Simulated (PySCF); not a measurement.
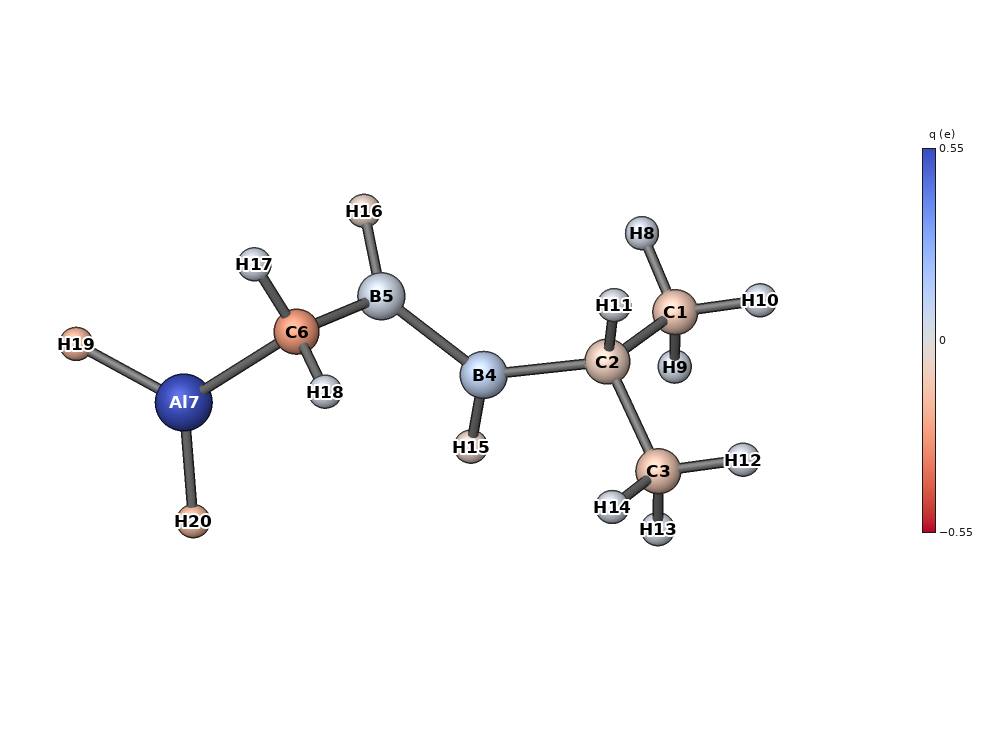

Atoms are coloured by their Hirshfeld charges. The computed structure is the end point of a GFN2-xTB optimisation. No frequency run is at hand to confirm it as a minimum. Properties computed with PBE0/pcSseg-1, gas phase (PySCF 2.14.0).

Question: Which atom carries the highest charge (most positive or least negative)?

Answer: Al7 (0.54 e).

Question: And the lowest?

Answer: C6 (−0.26 e).

Give the Hirshfeld charges atom by atom.

```
atom  value (e)
  C1      −0.11
  C2      −0.08
  C3      −0.12
  B4       0.11
  B5       0.05
  C6      −0.26
 Al7       0.54
  H8       0.04
  H9       0.04
 H10       0.04
 H11       0.03
 H12       0.04
 H13       0.04
 H14       0.04
 H15      −0.06
 H16      −0.06
 H17       0.04
 H18       0.04
 H19      −0.17
 H20      −0.17
```

The geometry is semi-empirical. Around Al, B such bond lengths and angles can be off by a tenth of an ångström or more and by several degrees, and values that hang on the shape move with them.

Timing: the PBE0/pcSseg-1 NMR shielding run behind this (20 atoms in its input) took 54 s (wall time) on one thread of Arm Neoverse N1, with a peak memory of 0.85 GiB. The host was shared, so the time is rough.
